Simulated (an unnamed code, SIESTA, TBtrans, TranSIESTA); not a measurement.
# B chain with two Si atoms in line (relaxed at zero bias, lead layers held): electron transport

Aim: how much does the transmission of B chain with two Si atoms in line (relaxed at zero bias, lead layers held) hang on the level of theory, and what does each level cost? The current runs along the third cell vector; the first and last atoms are layers of the leads.

Calculated with SIESTA 5.4.2, the unnamed code, TranSIESTA 5.4.2 and TBtrans 5.4.2; PBE, numerical atomic orbitals (DZP), PseudoDojo norm-conserving files converted to PSML; other levels are named step by step, in the first sound run; inputs show where later runs differ.

### Step 1. Set-up

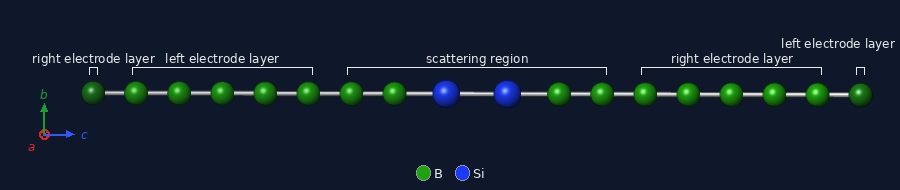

The starting structure, seen from the side, with the c axis across the page (boron green, silicon blue). Some periodic images of atoms are drawn too.

The cell holds 16 atoms: 14 B and 2 Si. Cell: a = 9.000 Å, b = 9.000 Å, c = 26.075 Å, α = 90.0°, β = 90.0°, γ = 90.0°. Regions: left electrode layer, 5 atoms (5 B); scattering region, 6 atoms (4 B and 2 Si); right electrode layer, 5 atoms (5 B). Vacuum lies along a and b. The structure's axis is c.

### Step 2. Relaxing the channel

The cell was put together by a script, and a conductance hangs on how the channel binds, so the channel relaxes first, in a cell of fixed length. The input lists the atoms that are held; the electrode layers are among them, since they must match the electrode run.

The input, RELAX.fdf:

```
SystemLabel RELAX
NumberOfAtoms 16
NumberOfSpecies 2
%block ChemicalSpeciesLabel
  1 5 B
  2 14 Si
%endblock ChemicalSpeciesLabel
LatticeConstant 1.0 Ang
%block LatticeVectors
  9.000000 0.000000 0.000000
  0.000000 9.000000 0.000000
  0.000000 0.000000 26.074800
%endblock LatticeVectors
AtomicCoordinatesFormat Ang
%block AtomicCoordinatesAndAtomicSpecies
  4.500000 4.500000 0.775000 1
  4.500000 4.500000 2.325000 1
  4.500000 4.500000 3.875000 1
  4.500000 4.500000 5.425000 1
  4.500000 4.500000 6.975000 1
  4.500000 4.500000 8.525000 1
  4.500000 4.500000 10.075000 1
  4.500000 4.500000 11.937400 2
  4.500000 4.500000 14.137400 2
  4.500000 4.500000 15.999800 1
  4.500000 4.500000 17.549800 1
  4.500000 4.500000 19.099800 1
  4.500000 4.500000 20.649800 1
  4.500000 4.500000 22.199800 1
  4.500000 4.500000 23.749800 1
  4.500000 4.500000 25.299800 1
%endblock AtomicCoordinatesAndAtomicSpecies
XC.Functional GGA
XC.Authors PBE
PAO.BasisSize DZP
PAO.EnergyShift 0.01 Ry
PAO.SplitNorm 0.15
Mesh.Cutoff 250 Ry
ElectronicTemperature 800 K
Spin non-polarized
MaxSCFIterations 100
SCF.MustConverge false
SCF.DM.Tolerance 0.0002
SCF.H.Tolerance 0.002 eV
SCF.Mixer.Method Pulay
SCF.Mixer.Weight 0.1
SCF.Mixer.History 10
WriteMullikenPop 1
%block kgrid.MonkhorstPack
  1 0 0 0.0
  0 1 0 0.0
  0 0 4 0.0
%endblock kgrid.MonkhorstPack
MD.TypeOfRun Broyden
MD.Steps 40
MD.MaxForceTol 0.05 eV/Ang
MD.MaxDispl 0.15 Ang
Geometry.Must.Converge false
WriteForces true
WriteMDXmol true
%block Geometry.Constraints
  atom [1 -- 5]
  atom [12 -- 16]
%endblock Geometry.Constraints
```

Started as:

```bash
$ OMP_NUM_THREADS=1 mpirun -n 2 siesta RELAX.fdf > relax.out
```

What it wrote:

```text
[set-up: chosen lines alone; mixer, timer, moment and ruler lines and repeats of a warning are left out throughout]
                           *  WELCOME TO SIESTA  *
reinit: Reading from file RELAX.fdf
reinit: System Label: RELAX
%block PAO.Basis                 # Define Basis set
# WARNING: This information might be incomplete!
B                     2                    # Species label, number of l-shells
 n=2   0   2                         # n, l, Nzeta
   5.254      3.670
   1.000      1.000
 n=2   1   2 P   1                   # n, l, Nzeta, Polarization, NzetaPol
   6.393      4.475
   1.000      1.000
Si                    2                    # Species label, number of l-shells
 n=3   0   2                         # n, l, Nzeta
   5.392      3.847
   1.000      1.000
 n=3   1   2 P   1                   # n, l, Nzeta, Polarization, NzetaPol
   6.844      4.952
   1.000      1.000
%endblock PAO.Basis
siesta: System type = chain
initatomlists: Number of atoms, orbitals, and projectors:     16   208   148
redata: Spin configuration                          = none
redata: Mesh Cutoff                                 =   250.0000 Ry
redata: Max. number of SCF Iter                     =      100
Total number of electrons:    50.000000
siesta: k-grid: Number of k-points = 3
  [ 1 -- 5 ]
  [ 12 -- 16 ]
                        Begin Broyden opt. move =      0
Attempting to read DM from file... Failed...
InitMesh: MESH = 90 x 90 x 250 = 2025000
InitMesh: Mesh cutoff (required, used) =   250.000   254.062 Ry
[...]
iscf     Eharris(eV)        E_KS(eV)     FreeEng(eV)     dDmax    Ef(eV) dHmax(eV)
   scf:    1    -1187.397785    -1268.868894    -1269.050462  1.957822 -6.332824 23.545756
   scf:    2    -1156.434074    -1279.527642    -1279.692976  0.388165 -6.009817 18.391671
   scf:    3    -1313.382690    -1315.532984    -1315.675602  0.096564 -6.081781  4.475184
   scf:    4    -1316.857586    -1316.396335    -1316.536746  0.016791 -5.960726  2.387762
   scf:    5    -1316.958253    -1316.742366    -1316.882154  0.021949 -5.717871  1.692123
   scf:    6    -1317.221849    -1317.043607    -1317.183204  0.033866 -5.311977  0.413131
   scf:    7    -1317.076317    -1317.073687    -1317.213104  0.006208 -5.280985  0.149634
   scf:    8    -1317.070878    -1317.076586    -1317.216154  0.002579 -5.277294  0.104970
   scf:    9    -1317.061559    -1317.070123    -1317.209779  0.001342 -5.270063  0.210252
   scf:   10    -1317.082309    -1317.078955    -1317.218457  0.004862 -5.296810  0.034666
   scf:   11    -1317.078615    -1317.079134    -1317.218583  0.002487 -5.311849  0.035511
   scf:   12    -1317.079306    -1317.079280    -1317.218743  0.000881 -5.308894  0.009820
   scf:   13    -1317.079273    -1317.079298    -1317.218769  0.000164 -5.309236  0.006875
   scf:   14    -1317.079308    -1317.079305    -1317.218774  0.000108 -5.309152  0.001015
SCF Convergence by DM+H criterion
max |DM_out - DM_in|         :     0.0001082341
max |H_out - H_in|      (eV) :     0.0010145235
SCF cycle converged after 14 iterations
[...]
siesta: E_KS(eV) =            -1317.0793
[...]
Max    0.995825    constrained
[...]
Begin Broyden opt. move =      1
[...]
InitMesh: MESH = 90 x 90 x 250 = 2025000
InitMesh: Mesh cutoff (required, used) =   250.000   254.062 Ry
[...]
iscf     Eharris(eV)        E_KS(eV)     FreeEng(eV)     dDmax    Ef(eV) dHmax(eV)
   scf:    1    -1314.428631    -1316.260539    -1316.399284  0.046285 -5.319245  3.526612
   scf:    2     -440.973763    -1029.202766    -1029.307295  0.399788 -4.900249 57.824318
[... further lines left out ...]
   scf:    8    -1317.139012    -1317.139011    -1317.278579  0.000222 -5.306699  0.005684
   scf:    9    -1317.139001    -1317.139009    -1317.278581  0.000150 -5.307599  0.003360
   scf:   10    -1317.139009    -1317.139011    -1317.278582  0.000045 -5.307469  0.003186
   scf:   11    -1317.139012    -1317.139011    -1317.278582  0.000015 -5.307519  0.001857
SCF Convergence by DM+H criterion
max |DM_out - DM_in|         :     0.0000151385
max |H_out - H_in|      (eV) :     0.0018570240
SCF cycle converged after 11 iterations
[...]
siesta: E_KS(eV) =            -1317.1390
[...]
Max    0.551951    constrained
[...]
Begin Broyden opt. move =      2
[...]
InitMesh: MESH = 90 x 90 x 250 = 2025000
InitMesh: Mesh cutoff (required, used) =   250.000   254.062 Ry
[...]
iscf     Eharris(eV)        E_KS(eV)     FreeEng(eV)     dDmax    Ef(eV) dHmax(eV)
   scf:    1    -1311.828723    -1315.435003    -1315.573755  0.059525 -5.320738  4.920516
   scf:    2      -56.149363     -905.183387     -905.188702  0.494043 -4.792526 70.360518
   scf:    3    -1337.749651    -1317.172635    -1317.312443  0.501989 -5.301350  0.193627
   scf:    4    -1317.177377    -1317.176107    -1317.315959  0.001790 -5.301015  0.035404
   scf:    5    -1317.176435    -1317.176362    -1317.316222  0.000464 -5.301474  0.010677
   scf:    6    -1317.176378    -1317.176372    -1317.316232  0.000074 -5.301963  0.007320
   scf:    7    -1317.176392    -1317.176384    -1317.316242  0.000205 -5.303709  0.004134
   scf:    8    -1317.176385    -1317.176385    -1317.316244  0.000044 -5.304091  0.003034
   scf:    9    -1317.176383    -1317.176385    -1317.316244  0.000082 -5.304819  0.001070
SCF Convergence by DM+H criterion
max |DM_out - DM_in|         :     0.0000820708
max |H_out - H_in|      (eV) :     0.0010699316
SCF cycle converged after 9 iterations
[...]
siesta: E_KS(eV) =            -1317.1764
[...]
Max    0.345010    constrained
[...]
Begin Broyden opt. move =      3
[...]
InitMesh: MESH = 90 x 90 x 250 = 2025000
InitMesh: Mesh cutoff (required, used) =   250.000   254.062 Ry
[...]
iscf     Eharris(eV)        E_KS(eV)     FreeEng(eV)     dDmax    Ef(eV) dHmax(eV)
   scf:    1    -1316.995675    -1317.120505    -1317.260116  0.010323 -5.308413  0.911817
   scf:    2    -1280.484603    -1305.188881    -1305.337110  0.091873 -5.222586 11.859545
   scf:    3    -1317.861438    -1317.178708    -1317.318646  0.083878 -5.304183  0.044707
   scf:    4    -1317.179176    -1317.179051    -1317.318992  0.000310 -5.304083  0.016141
   scf:    5    -1317.179098    -1317.179087    -1317.319028  0.000166 -5.304047  0.003974
   scf:    6    -1317.179089    -1317.179088    -1317.319030  0.000055 -5.304052  0.001626
SCF Convergence by DM+H criterion
max |DM_out - DM_in|         :     0.0000545659
max |H_out - H_in|      (eV) :     0.0016264671
SCF cycle converged after 6 iterations
[...]
siesta: E_KS(eV) =            -1317.1791
[...]
Max    0.072053    constrained
[...]
Begin Broyden opt. move =      4
[...]
InitMesh: MESH = 90 x 90 x 250 = 2025000
InitMesh: Mesh cutoff (required, used) =   250.000   254.062 Ry
[...]
iscf     Eharris(eV)        E_KS(eV)     FreeEng(eV)     dDmax    Ef(eV) dHmax(eV)
   scf:    1    -1317.169603    -1317.175462    -1317.315348  0.002013 -5.305097  0.219637
   scf:    2    -1314.432240    -1316.280462    -1316.421789  0.024049 -5.289346  3.177532
   scf:    3    -1317.228332    -1317.179184    -1317.319149  0.022352 -5.304154  0.011952
   scf:    4    -1317.179192    -1317.179193    -1317.319160  0.000070 -5.304124  0.002883
   scf:    5    -1317.179192    -1317.179193    -1317.319161  0.000023 -5.304118  0.001904
SCF Convergence by DM+H criterion
max |DM_out - DM_in|         :     0.0000229540
max |H_out - H_in|      (eV) :     0.0019044540
SCF cycle converged after 5 iterations
[...]
siesta: E_KS(eV) =            -1317.1792
[...]
Max    0.013189    constrained
[...]
outcoor: Relaxed atomic coordinates (Ang):
[...]
siesta: Final energy (eV):
siesta:  Band Struct. =    -465.767509
siesta:       Kinetic =     752.372395
siesta:       Hartree =    1356.703522
siesta:         Edftu =       0.000000
siesta:       Eso     =       0.000000
siesta:    Ext. field =       0.000000
siesta:         Exch. =    -458.265119
siesta:         Corr. =     -51.594036
siesta:     Bulk bias =       0.000000
siesta:   Exch.-corr. =    -509.859155
siesta:  Ion-electron =   -3347.641277
siesta:       Ion-ion =     431.245322
siesta:       Ekinion =       0.000000
siesta: D3 dispersion =       0.000000
siesta:         Total =   -1317.179193
siesta:         Fermi =      -5.304118
siesta: Atomic forces (eV/Ang):
siesta:      1    0.000000    0.000000   -0.013359
siesta:      2    0.000000    0.000000   -0.001568
siesta:      3    0.000000    0.000000    0.063518
siesta:      4    0.000000    0.000000   -0.016351
siesta:      5    0.000000    0.000000    0.994559
siesta:      6   -0.000000   -0.000000    0.003121
siesta:      7   -0.000000    0.000000   -0.001774
siesta:      8    0.000000   -0.000000    0.013189
siesta:      9    0.000000    0.000000   -0.011626
siesta:     10    0.000000   -0.000000    0.002477
siesta:     11   -0.000000    0.000000   -0.002139
siesta:     12    0.000000    0.000000   -0.994736
siesta:     13    0.000000    0.000000    0.016050
siesta:     14    0.000000   -0.000000   -0.064232
siesta:     15    0.000000    0.000000    0.000601
siesta:     16   -0.000000    0.000000    0.012270
siesta: ----------------------------------------
siesta:    Tot    0.000000    0.000000    0.000000
[...]
WARNING: BASIS_ENTHALPY and BASIS_HARRIS_ENTHALPY files are deprecated. They will be removed in future releases.
[...]
Mulliken Atomic Populations:
Atom #   charge [q] valence [e]  Species
     1    -0.001761    3.001761  B
     2    -0.000612    3.000612  B
     3    -0.005449    3.005449  B
     4    -0.015209    3.015209  B
     5    -0.017016    3.017016  B
     6    -0.024232    3.024232  B
     7     0.060330    2.939670  B
     8     0.003770    3.996230  Si
     9     0.003783    3.996217  Si
    10     0.060372    2.939628  B
    11    -0.024169    3.024169  B
    12    -0.016943    3.016943  B
    13    -0.015141    3.015141  B
    14    -0.005396    3.005396  B
    15    -0.000578    3.000578  B
    16    -0.001748    3.001748  B
--------------------
 Total    -0.000000
[...]
Job completed
Job completed
```

Elapsed: 69 s, on 2 MPI ranks of Arm Neoverse V1, shared host; peak memory 0.66 GiB.

Relaxation path:

| step | energy less that of the first step (eV) |
| --- | --- |
| 1 | 0.0000 |
| 2 | -0.0597 |
| 3 | -0.0971 |
| 4 | -0.0998 |

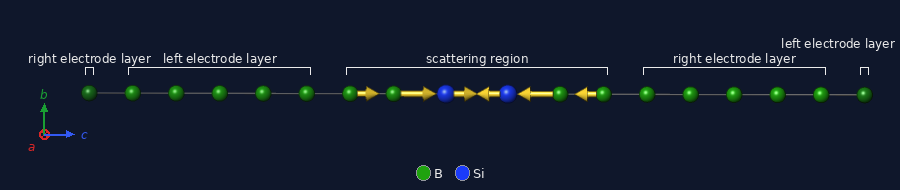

Displacements in the relaxation, exaggerated; the longest in the cell stands for 0.05 Å. Some periodic images of atoms are drawn too.

The atoms that moved most (Å):

| atom | dx | dy | dz | length |
| --- | --- | --- | --- | --- |
| B10 | 0.000 | 0.000 | -0.055 | 0.055 |
| B7 | 0.000 | 0.000 | 0.055 | 0.055 |
| Si9 | 0.000 | 0.000 | -0.037 | 0.037 |
| Si8 | 0.000 | 0.000 | 0.037 | 0.037 |
| B11 | 0.000 | 0.000 | -0.035 | 0.035 |
| B6 | 0.000 | 0.000 | 0.035 | 0.035 |

Numbers from this step:

- free energy: -1317.3192 eV
- Fermi energy: -5.304 eV
- orbitals: 208
- largest force component on a free atom: 0.01319 eV/Å
- geometry steps: 5

The path lists 4 of the run's 5 geometries; the energy of the last one is missing from the table. From the first geometry to the last the energy changes by -0.0999 eV.

[end of part 1 of 5]

[Logs are printed without paths, hosts, clocks, repeated set-up lines and the standing remarks that a program may print on its own settings, such as how far it seeks lower states.]

[Hosts, paths, dates, database ids (printed as entryN), source tags and the programs' standing remarks are cut or masked in the printed files.]

[The hand estimate by Mott's formula is printed only where it lies within 25 % of the full integral.]
